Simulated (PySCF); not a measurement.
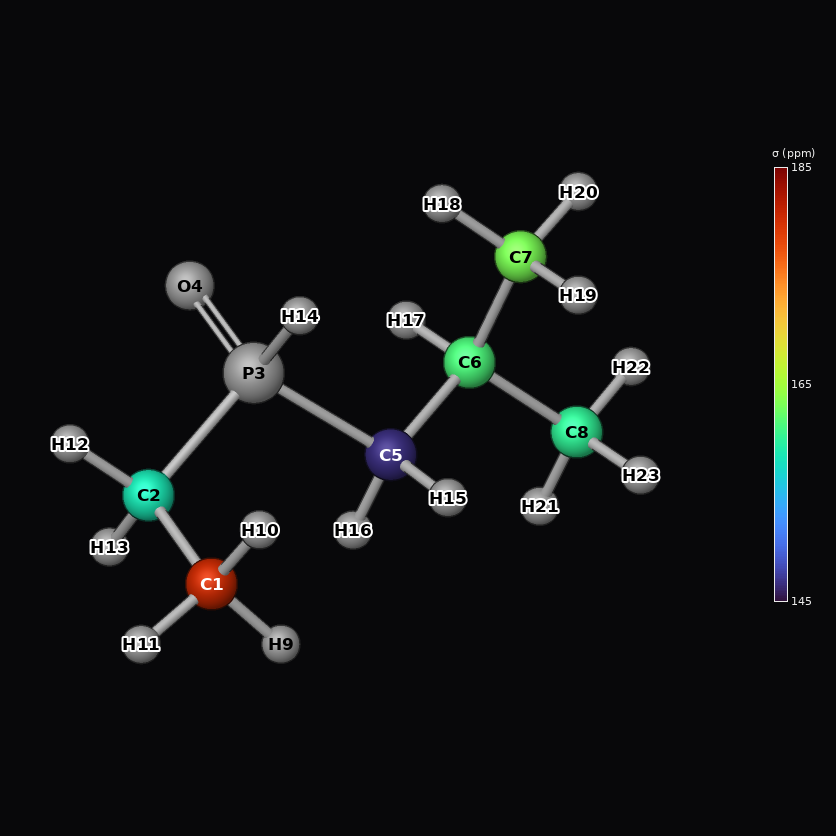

Atoms are coloured by their isotropic NMR shieldings (C only, the others grey). Computed geometry: GFN2-xTB optimisation. No frequency run is at hand to confirm it as a minimum. Method: GIAO PBE0/pcSseg-1 NMR shielding, non-relativistic, gas phase (PySCF 2.14.0).

Which C atom is the most shielded (lowest chemical shift)?

Answer. C1 (180.3 ppm).

Which C atom is the least shielded (highest chemical shift)?

Answer. C5 (146.6 ppm).

How wide is the range of C shifts?

Answer. 33.7 ppm.

List the isotropic NMR shieldings of the C atoms.

```tsv
atom	σ (ppm)
C1	180.3
C2	158.5
C5	146.6
C6	161.3
C7	163.3
C8	160.1
```

The geometry is semi-empirical. Around P such bond lengths and angles can be off by a tenth of an ångström or more and by several degrees, and values that hang on the shape move with them.

Time and hardware: the PBE0/pcSseg-1 NMR shielding run behind this (23 atoms in its input) needed 2.6 min of wall time on one thread (processor not recorded).
